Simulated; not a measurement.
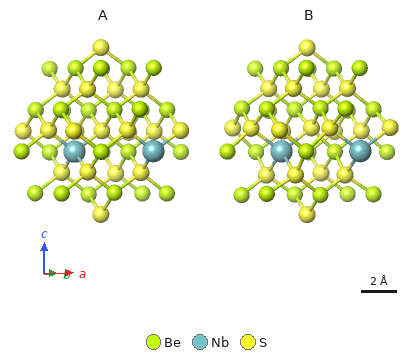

Two geometries of a defect cell of composition Be30Nb2S32, drawn at one scale. One is the start of a relaxation, the other its converged end. A ball-and-stick model of the atoms within 5.8 Å of the atom that moves most (axes of the cell of the calculation (origin shifted)), seen from a free direction.

These are results of an electronic-structure code, DFT, PBEsol, PAW, plane waves, not measurements. Settings: plane-wave cutoff 420 eV; k-point mesh 1 × 1 × 1; mesh shifted by (0.25, 0.25, 0.25); collinear spin; atoms relaxed in a fixed cell; force threshold 0.03 eV/Å; at most 80 steps.

### Which of the two is the end point?

Structure B is the relaxed one. The atoms of the start lie slightly off their symmetric places, so part of the fall in energy undoes that. The largest move is that of an S atom, 0.30 Å along [1 1 1]. Largest moves by element: S 0.30 Å, Be 0.13 Å, Nb 0.06 Å. The lattice vectors keep their values. Near-neighbour distances that change, for instance: Nb–S 2.056 → 2.366 Å, Nb–S 2.080 → 2.366 Å, Nb–S 2.102 → 2.372 Å, Nb–S 2.119 → 2.369 Å. Among the angles between lasting bonds that change: Be–S–Be 108.0° → 118.0°, Be–S–Be 109.3° → 119.1°, Be–S–Be 109.9° → 119.0°. After 4 geometry steps the energy has fallen by 6.188 eV per cell of the calculation. Largest force component: 4.4 eV/Å at the start, 0.03 eV/Å at the end. The run took 77 s on 7 threads of Arm Neoverse-V2, peak memory 2.5 GiB.
